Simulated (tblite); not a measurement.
**Geometry relaxation, with input and output: C₃₂Hf (part 1 of 2)**

- system: C₃₂Hf
- method: GFN2-xTB geometry optimisation, gas phase (tblite 0.8.0)

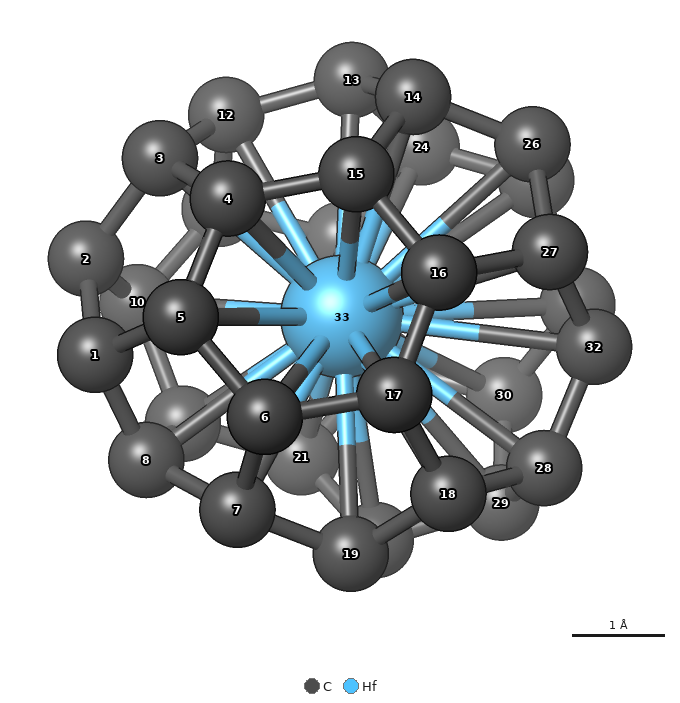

**Figure 1.** The structure as given in the input (ball-and-stick view, seen at a tilt; atoms are numbered from 1 in the order of the input). Sticks mark near contacts. Bond lengths as drawn: C–C 1.42 to 1.44 Å and C–Hf 2.23 to 2.83 Å.

Input
```
{"job": {"kind": "relax", "xc": "GFN2-xTB", "basis": "xTB"}, "charge": 0, "multiplicity": 1}
C      0.281700    -0.659800     2.820500
C     -0.279400     0.660700     2.815200
C      0.640800     1.518600     2.127500
C      1.660500     0.702900     1.549100
C      1.489200    -0.631600     2.061700
C      1.445500    -1.736100     1.144600
C      0.158900    -2.348700     1.258500
C     -0.631700    -1.518200     2.128200
C     -1.658200    -0.700600     1.555300
C     -1.492600     0.629600     2.060200
C     -1.450600     1.734400     1.145400
C     -0.161000     2.348500     1.261700
C      0.306700     2.637100    -0.056700
C      1.520900     2.017600    -0.534400
C      2.045100     0.900200     0.187600
C      2.086000    -0.219700    -0.700900
C      1.705200    -1.519500    -0.245100
C      0.731400    -2.281700    -0.980300
C     -0.310700    -2.634600    -0.059100
C     -1.516100    -2.017300    -0.528600
C     -2.049600    -0.891300     0.189400
C     -2.089000     0.221800    -0.706900
C     -1.701400     1.526000    -0.239100
C     -0.736900     2.274000    -0.980800
C     -0.115000     1.714200    -2.138900
C      1.285000     1.608300    -1.880800
C      1.650700     0.230300    -1.996100
C      0.114400    -1.711000    -2.138500
C     -1.290900    -1.608800    -1.885000
C     -1.649300    -0.227700    -1.991700
C     -0.557100     0.446800    -2.641300
C      0.558200    -0.445000    -2.640100
Hf    -0.001000     0.000100     0.046600
```

The first line tells a small driver script what to run in tblite; the rest is the geometry in Å.

Hardware: 2 CPU threads, shared host.

Launch command:
```bash
OMP_NUM_THREADS=2 python <driver script> task.json out
```

The program's output
```
step      E/eV     max force
  0   -1891.72409    2.518
  1   -1892.28113    0.802
  2   -1892.37541    0.634
  3   -1892.54952    0.416
  4   -1892.58096    0.334
  5   -1892.60057    0.230
  6   -1892.61075    0.155
  7   -1892.61678    0.117
  8   -1892.61883    0.085
  9   -1892.61994    0.063
 10   -1892.62074    0.052
 11   -1892.62116    0.029
 12   -1892.62130    0.021
 13   -1892.62135    0.016
```

Trajectory as extended XYZ (Å, eV, eV/Å), 14 frames, from step=0 to step=13
```
33
Properties=species:S:1:pos:R:3:forces:R:3 step=0 energy=-1891.72409
C     0.2817   -0.6598    2.8205   -0.9600   0.8890   0.6350
C    -0.2794    0.6607    2.8152    0.9940  -0.8730   0.6670
C     0.6408    1.5186    2.1275   -0.8280   1.1100  -0.1090
C     1.6605    0.7029    1.5491    1.0730  -0.0340  -0.2960
C     1.4892   -0.6316    2.0617    0.7860  -0.9770  -0.9090
C     1.4455   -1.7361    1.1446    1.3110   1.8910   0.2940
C     0.1589   -2.3487    1.2585   -2.3110  -0.2540  -0.7320
C    -0.6317   -1.5182    2.1282    0.4870  -1.0500  -0.1480
C    -1.6582   -0.7006    1.5553   -1.1330  -0.1490  -0.5440
C    -1.4926    0.6296    2.0602   -0.5930   1.1250  -0.7350
C    -1.4506    1.7344    1.1454   -1.1020  -1.7380   0.4650
C    -0.1610    2.3485    1.2617    2.3640   0.2480  -0.8310
C     0.3067    2.6371   -0.0567    0.4100  -0.5200   1.7290
C     1.5209    2.0176   -0.5344   -0.2750   0.6360  -0.4100
C     2.0451    0.9002    0.1876    0.6290   0.5350   1.4480
C     2.0860   -0.2197   -0.7009    0.7820  -1.0420  -0.9720
C     1.7052   -1.5195   -0.2451    0.8640  -0.4640  -0.1030
C     0.7314   -2.2817   -0.9803    0.4000   0.8680  -1.4740
C    -0.3107   -2.6346   -0.0591   -0.2850   0.3950   1.8650
C    -1.5161   -2.0173   -0.5286   -0.1080  -0.2610  -0.6670
C    -2.0496   -0.8913    0.1894   -0.4460  -0.8440   1.4540
C    -2.0890    0.2218   -0.7069   -0.7640   1.2540  -0.5760
C    -1.7014    1.5260   -0.2391   -1.2360   0.0170  -0.4180
C    -0.7369    2.2740   -0.9808   -0.0660  -0.5400  -1.3340
C    -0.1150    1.7142   -2.1389   -1.5490  -0.4060  -0.0880
C     1.2850    1.6083   -1.8808    1.0140   0.1530   0.8260
C     1.6507    0.2303   -1.9961   -0.5250  -0.3760  -0.1600
C     0.1144   -1.7110   -2.1385    1.4140   0.3040  -0.0270
C    -1.2909   -1.6088   -1.8850   -0.8670  -0.1990   1.0190
C    -1.6493   -0.2277   -1.9917    0.6000   0.3280  -0.3930
C    -0.5571    0.4468   -2.6413   -1.0470   1.2360   0.1680
C     0.5582   -0.4450   -2.6401    0.9780  -1.2490   0.1620
Hf   -0.0010    0.0001    0.0466   -0.0110  -0.0110   0.1940
33
Properties=species:S:1:pos:R:3:forces:R:3 step=1 energy=-1892.28113
C     0.2680   -0.6471    2.8296    0.0510  -0.2720  -0.1590
C    -0.2652    0.6482    2.8247   -0.0460   0.2460  -0.0750
C     0.6290    1.5345    2.1259    0.5240  -0.0890   0.1180
C     1.6758    0.7024    1.5449    0.3780   0.2470   0.4920
C     1.5005   -0.6455    2.0487    0.1950   0.2700   0.0320
C     1.4642   -1.7091    1.1488   -0.1190   0.1430  -0.2950
C     0.1259   -2.3523    1.2480    0.0290   0.3470   0.2480
C    -0.6247   -1.5332    2.1261   -0.6110   0.1080   0.1200
C    -1.6744   -0.7027    1.5476   -0.3980  -0.2250   0.4500
C    -1.5011    0.6457    2.0497   -0.1500  -0.2730   0.0800
C    -1.4663    1.7096    1.1521    0.1380  -0.1170  -0.3740
C    -0.1273    2.3520    1.2498    0.0240  -0.3270   0.1780
C     0.3126    2.6297   -0.0320    0.1810  -0.4460  -0.3940
C     1.5170    2.0267   -0.5402    0.2550   0.0460   0.3250
C     2.0541    0.9078    0.2082    0.5990   0.0430  -0.2020
C     2.0972   -0.2346   -0.7148    0.7370  -0.1250  -0.1310
C     1.7175   -1.5262   -0.2466    0.6690  -0.2160  -0.3850
C     0.7372   -2.2693   -1.0014    0.3200   0.2480   0.2400
C    -0.3148   -2.6290   -0.0324   -0.1950   0.4420  -0.4390
C    -1.5177   -2.0211   -0.5382   -0.2500  -0.0880   0.2830
C    -2.0559   -0.9034    0.2102   -0.5800  -0.0840  -0.2210
C    -2.0999    0.2397   -0.7152   -0.7240  -0.0470  -0.1400
C    -1.7191    1.5262   -0.2451   -0.6430   0.3170  -0.3430
C    -0.7378    2.2663   -0.9999   -0.3550  -0.1790   0.2330
C    -0.1372    1.7084   -2.1401   -0.0700   0.0140   0.0060
C     1.2995    1.6105   -1.8690   -0.1640  -0.0110   0.0950
C     1.6432    0.2249   -1.9984   -0.1710  -0.2240   0.2270
C     0.1346   -1.7067   -2.1389    0.1040  -0.0210  -0.0170
C    -1.3033   -1.6117   -1.8704    0.1890   0.1060   0.1310
C    -1.6407   -0.2231   -1.9973    0.0890   0.2120   0.2450
C    -0.5721    0.4644   -2.6389   -0.1440  -0.2160  -0.2260
C     0.5722   -0.4629   -2.6378    0.1240   0.1750  -0.2290
Hf   -0.0012    0.0000    0.0494    0.0140  -0.0020   0.1280
33
Properties=species:S:1:pos:R:3:forces:R:3 step=2 energy=-1892.37541
C     0.2673   -0.6497    2.8282    0.0240  -0.0590  -0.1780
C    -0.2645    0.6505    2.8246   -0.0320   0.0410  -0.1080
C     0.6353    1.5348    2.1274    0.3710  -0.0830   0.1500
C     1.6827    0.7059    1.5515    0.4650   0.2180   0.1580
C     1.5043   -0.6431    2.0479    0.0640   0.1550   0.0710
C     1.4644   -1.7044    1.1450   -0.1750   0.1190  -0.2230
C     0.1230   -2.3477    1.2505    0.0530   0.3100  -0.0340
C    -0.6327   -1.5331    2.1276   -0.3910   0.0750   0.1540
C    -1.6816   -0.7061    1.5532   -0.4760  -0.1690   0.1620
C    -1.5041    0.6434    2.0498   -0.0550  -0.1470   0.0580
C    -1.4659    1.7054    1.1474    0.1910  -0.1330  -0.2450
C    -0.1236    2.3477    1.2511   -0.0530  -0.3010  -0.0280
C     0.3158    2.6226   -0.0352   -0.0640  -0.3760  -0.1480
C     1.5202    2.0283   -0.5362    0.2930  -0.0980   0.1090
C     2.0634    0.9092    0.2074    0.4870  -0.0810  -0.0100
C     2.1087   -0.2379   -0.7180    0.6340   0.0130  -0.0290
C     1.7282   -1.5299   -0.2522    0.5710  -0.1340  -0.1850
C     0.7423   -2.2646   -1.0001    0.1270   0.1540   0.1450
C    -0.3180   -2.6222   -0.0360    0.0770   0.3970  -0.1320
C    -1.5214   -2.0227   -0.5351   -0.2600   0.0150   0.1060
C    -2.0648   -0.9058    0.2091   -0.4910   0.0610  -0.0270
C    -2.1113    0.2408   -0.7180   -0.6130  -0.0650  -0.0270
C    -1.7299    1.5307   -0.2506   -0.5570   0.1670  -0.1760
C    -0.7430    2.2630   -0.9985   -0.1640  -0.1230   0.1170
C    -0.1403    1.7080   -2.1401   -0.0110  -0.0320   0.0330
C     1.2986    1.6105   -1.8665   -0.2020  -0.1020   0.0860
C     1.6400    0.2212   -1.9954   -0.0830  -0.0090   0.2140
C     0.1381   -1.7066   -2.1391    0.0280   0.0260   0.0040
C    -1.3018   -1.6105   -1.8671    0.2260   0.1540   0.0870
C    -1.6386   -0.2196   -1.9944    0.0210   0.0110   0.2230
C    -0.5756    0.4631   -2.6419    0.0310  -0.0910  -0.2100
C     0.5753   -0.4622   -2.6408   -0.0440   0.0830  -0.2220
Hf   -0.0010   -0.0001    0.0515    0.0080   0.0020   0.1040
33
Properties=species:S:1:pos:R:3:forces:R:3 step=3 energy=-1892.54952
C     0.2647   -0.6526    2.8205   -0.0630   0.1950  -0.2150
C    -0.2620    0.6521    2.8216    0.0320  -0.1720  -0.2250
C     0.6568    1.5348    2.1357   -0.0830  -0.0290   0.0300
C     1.7152    0.7197    1.5651    0.3160  -0.1000  -0.1720
C     1.5141   -0.6362    2.0474   -0.1430  -0.0440   0.0060
C     1.4606   -1.6877    1.1314   -0.1440   0.1180   0.0450
C     0.1151   -2.3291    1.2494    0.1430   0.3540  -0.1650
C    -0.6581   -1.5329    2.1359    0.1840  -0.0210   0.0190
C    -1.7152   -0.7182    1.5652   -0.3060   0.1280  -0.1270
C    -1.5118    0.6376    2.0502    0.0930   0.0370  -0.0640
C    -1.4601    1.6893    1.1324    0.1290  -0.1600   0.0690
C    -0.1145    2.3298    1.2488   -0.1980  -0.3420  -0.1160
C     0.3176    2.5957   -0.0401   -0.1920  -0.2040   0.0390
C     1.5365    2.0275   -0.5279    0.0650  -0.2690  -0.1890
C     2.0984    0.9086    0.2106    0.1700  -0.1740   0.0760
C     2.1533   -0.2442   -0.7260    0.1970   0.1690   0.1620
C     1.7693   -1.5417   -0.2673    0.1160   0.1400   0.2140
C     0.7551   -2.2494   -0.9965   -0.1330   0.0290  -0.0380
C    -0.3189   -2.5950   -0.0403    0.2090   0.2350   0.0630
C    -1.5379   -2.0247   -0.5288   -0.0210   0.1900  -0.1340
C    -2.0987   -0.9083    0.2112   -0.1970   0.2050   0.0960
C    -2.1546    0.2430   -0.7242   -0.1870  -0.0350   0.1570
C    -1.7717    1.5436   -0.2661   -0.0900  -0.1880   0.2110
C    -0.7564    2.2519   -0.9956    0.1050  -0.0890  -0.0700
C    -0.1493    1.7049   -2.1389    0.1120  -0.0830   0.0600
C     1.2915    1.6064   -1.8571   -0.1480  -0.2370   0.1120
C     1.6310    0.2155   -1.9827    0.0880   0.1840   0.0420
C     0.1477   -1.7042   -2.1393   -0.1220   0.0860   0.0450
C    -1.2925   -1.6026   -1.8563    0.1460   0.1600   0.0880
C    -1.6334   -0.2141   -1.9821   -0.0700  -0.1500   0.0260
C    -0.5814    0.4613   -2.6543    0.1150   0.0420  -0.0020
C     0.5798   -0.4614   -2.6539   -0.1190   0.0160  -0.0320
Hf   -0.0005   -0.0001    0.0592   -0.0040   0.0090  -0.0130
33
Properties=species:S:1:pos:R:3:forces:R:3 step=4 energy=-1892.58096
C     0.2629   -0.6509    2.8150   -0.0350   0.1250  -0.1610
C    -0.2607    0.6506    2.8172    0.0110  -0.0990  -0.1940
C     0.6614    1.5345    2.1381   -0.0640  -0.0720  -0.0510
C     1.7285    0.7215    1.5674    0.1320  -0.1250  -0.1360
C     1.5150   -0.6348    2.0470   -0.0820   0.0150   0.0190
C     1.4577   -1.6809    1.1285   -0.0160   0.0730   0.0480
C     0.1150   -2.3181    1.2478    0.0980   0.2490  -0.1990
C    -0.6624   -1.5333    2.1381    0.1240   0.0580  -0.0510
C    -1.7287   -0.7193    1.5676   -0.1150   0.1100  -0.1050
C    -1.5127    0.6363    2.0492    0.0430  -0.0230  -0.0250
C    -1.4569    1.6822    1.1292   -0.0020  -0.0940   0.0680
C    -0.1148    2.3193    1.2472   -0.1190  -0.2530  -0.1550
C     0.3162    2.5849   -0.0417   -0.1240  -0.1710   0.0620
C     1.5414    2.0235   -0.5280   -0.0410  -0.2080  -0.0930
C     2.1108    0.9063    0.2119    0.0690  -0.1080   0.0780
C     2.1687   -0.2438   -0.7260    0.0370   0.0960   0.1150
C     1.7823   -1.5428   -0.2685   -0.0730   0.1680   0.1980
C     0.7572   -2.2444   -0.9961   -0.0510   0.0630  -0.0130
C    -0.3171   -2.5838   -0.0416    0.1340   0.1810   0.0800
C    -1.5423   -2.0225   -0.5287    0.0440   0.1910  -0.0510
C    -2.1113   -0.9064    0.2126   -0.0830   0.1380   0.0910
C    -2.1695    0.2433   -0.7237   -0.0390  -0.0170   0.0930
C    -1.7844    1.5444   -0.2673    0.0980  -0.1950   0.1990
C    -0.7591    2.2471   -0.9958    0.0530  -0.1090  -0.0180
C    -0.1502    1.7028   -2.1378    0.0620  -0.0880   0.0220
C     1.2876    1.6017   -1.8526   -0.0610  -0.1910   0.0630
C     1.6297    0.2159   -1.9787    0.1220   0.0450  -0.0160
C     0.1487   -1.7024   -2.1387   -0.0690   0.1030   0.0190
C    -1.2880   -1.5982   -1.8515    0.0410   0.1320   0.0450
C    -1.6328   -0.2142   -1.9785   -0.0950  -0.0400  -0.0110
C    -0.5821    0.4611   -2.6576    0.0490   0.0270   0.0750
C     0.5801   -0.4607   -2.6577   -0.0470   0.0120   0.0610
Hf   -0.0004    0.0000    0.0611   -0.0020   0.0050  -0.0580
33
Properties=species:S:1:pos:R:3:forces:R:3 step=5 energy=-1892.60057
C     0.2614   -0.6485    2.8086   -0.0020   0.0080  -0.0630
C    -0.2599    0.6487    2.8108   -0.0080   0.0110  -0.0990
C     0.6638    1.5325    2.1381   -0.0230  -0.0790  -0.1230
C     1.7386    0.7203    1.5675   -0.0320  -0.0690  -0.0380
C     1.5145   -0.6329    2.0471    0.0310   0.0170   0.0190
C     1.4562   -1.6754    1.1272    0.1050   0.0410   0.0640
C     0.1167   -2.3065    1.2435    0.0240   0.1450  -0.0690
C    -0.6638   -1.5318    2.1381    0.0330   0.0880  -0.1170
C    -1.7385   -0.7181    1.5680    0.0410   0.0360  -0.0340
C    -1.5130    0.6342    2.0484   -0.0450  -0.0280   0.0170
C    -1.4556    1.6762    1.1280   -0.1140  -0.0340   0.0740
C    -0.1169    2.3078    1.2436   -0.0090  -0.1510  -0.0660
C     0.3139    2.5745   -0.0423   -0.0210  -0.1230  -0.0140
C     1.5432    2.0176   -0.5287   -0.0880  -0.1160   0.0290
C     2.1201    0.9033    0.2136    0.0050  -0.0210   0.0330
C     2.1789   -0.2423   -0.7242   -0.0470  -0.0080   0.0380
C     1.7887   -1.5403   -0.2661   -0.1390   0.1530   0.0780
C     0.7585   -2.2395   -0.9955    0.0220   0.1000  -0.0050
C    -0.3145   -2.5731   -0.0419    0.0130   0.1130  -0.0270
C    -1.5440   -2.0176   -0.5287    0.0680   0.1470   0.0390
C    -2.1207   -0.9031    0.2145   -0.0020   0.0390   0.0350
C    -2.1795    0.2432   -0.7222    0.0370   0.0130   0.0220
C    -1.7900    1.5415   -0.2648    0.1520  -0.1550   0.0760
C    -0.7606    2.2417   -0.9955    0.0010  -0.1120   0.0200
C    -0.1499    1.6999   -2.1368   -0.0190  -0.0550   0.0090
C     1.2843    1.5955   -1.8487    0.0300  -0.0950   0.0220
C     1.6311    0.2158   -1.9767    0.1260  -0.0970  -0.0420
C     0.1484   -1.6992   -2.1381    0.0160   0.0710   0.0240
C    -1.2848   -1.5929   -1.8478   -0.0550   0.0750   0.0190
C    -1.6342   -0.2139   -1.9764   -0.0990   0.0790  -0.0280
C    -0.5823    0.4610   -2.6579   -0.0220  -0.0010   0.0950
C     0.5801   -0.4596   -2.6586    0.0210   0.0060   0.0970
Hf   -0.0003    0.0002    0.0610    0.0010   0.0020  -0.0860
33
Properties=species:S:1:pos:R:3:forces:R:3 step=6 energy=-1892.61075
C     0.2607   -0.6471    2.8043    0.0140  -0.0300   0.0180
C    -0.2597    0.6479    2.8057   -0.0110   0.0350  -0.0060
C     0.6642    1.5300    2.1357    0.0130  -0.0710  -0.1160
C     1.7425    0.7182    1.5665   -0.0810  -0.0120   0.0260
C     1.5147   -0.6318    2.0476    0.1000   0.0250   0.0430
C     1.4574   -1.6722    1.1282    0.1360  -0.0110   0.0390
C     0.1184   -2.2979    1.2404   -0.0110   0.0380  -0.0190
C    -0.6634   -1.5294    2.1357   -0.0310   0.0870  -0.1090
C    -1.7421   -0.7166    1.5675    0.0800  -0.0130   0.0150
C    -1.5138    0.6328    2.0483   -0.0970  -0.0290   0.0600
C    -1.4570    1.6729    1.1291   -0.1370   0.0260   0.0390
C    -0.1185    2.2993    1.2408    0.0320  -0.0470  -0.0260
C     0.3122    2.5674   -0.0431    0.0190  -0.0770  -0.0310
C     1.5423    2.0122   -0.5287   -0.0660  -0.0490   0.0690
C     2.1243    0.9013    0.2148   -0.0120   0.0200   0.0030
C     2.1824   -0.2415   -0.7223   -0.0390  -0.0490  -0.0170
C     1.7886   -1.5358   -0.2632   -0.1040   0.0820  -0.0040
C     0.7592   -2.2355   -0.9953    0.0550   0.0910   0.0170
C    -0.3128   -2.5660   -0.0429   -0.0250   0.0650  -0.0460
C    -1.5433   -2.0123   -0.5280    0.0480   0.0890   0.0600
C    -2.1250   -0.9005    0.2160    0.0210  -0.0150  -0.0010
C    -2.1832    0.2432   -0.7208    0.0300   0.0130  -0.0220
C    -1.7893    1.5368   -0.2619    0.1050  -0.0700  -0.0050
C    -0.7610    2.2371   -0.9950   -0.0330  -0.0830   0.0400
C    -0.1498    1.6975   -2.1361   -0.0290  -0.0300  -0.0030
C     1.2832    1.5905   -1.8465    0.0660  -0.0330  -0.0080
C     1.6345    0.2141   -1.9766    0.0890  -0.1180  -0.0460
C     0.1482   -1.6964   -2.1373    0.0250   0.0410   0.0130
C    -1.2843   -1.5890   -1.8457   -0.0800   0.0400  -0.0060
C    -1.6370   -0.2124   -1.9761   -0.0760   0.0990  -0.0310
C    -0.5826    0.4608   -2.6561   -0.0460  -0.0220   0.0660
C     0.5802   -0.4588   -2.6571    0.0460   0.0060   0.0770
Hf   -0.0003    0.0003    0.0592    0.0020   0.0000  -0.0870
```

Cost: the GFN2-xTB geometry optimisation behind this (33 atoms in its input) took 0.97 s (wall time) on 2 threads of Arm Neoverse V2, with a peak memory of 0.16 GiB. The machine was shared, so the time is rough.
